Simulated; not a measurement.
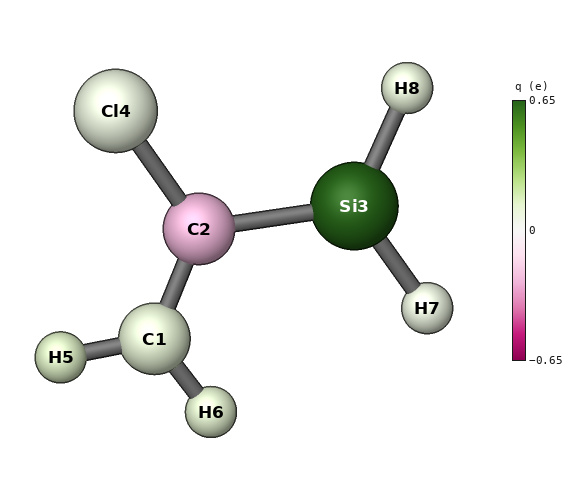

Atoms are coloured by their Mulliken charges. The species has charge +1 and is a spin singlet. Computed geometry: PBE-D4/def2-SVP optimisation. No frequency run is at hand to confirm it as a minimum. Level of theory: RKS PBE-D4/def2-SVP.

### Which atom carries the highest charge (most positive or least negative)?

Si3 (0.65 e).

### And the lowest?

C2 (−0.25 e).

List the Mulliken charges.

```csv
atom,value (e)
C1,0.11
C2,−0.25
Si3,0.65
Cl4,0.08
H5,0.14
H6,0.12
H7,0.07
H8,0.09
```

Mulliken values depend strongly on the basis set and can even reverse the polarity of a bond.

Time and hardware: the run behind this (8 atoms in its input) took 18 s on 2 threads of Intel Xeon Platinum 8259CL. The host was shared, and the program was a development build.
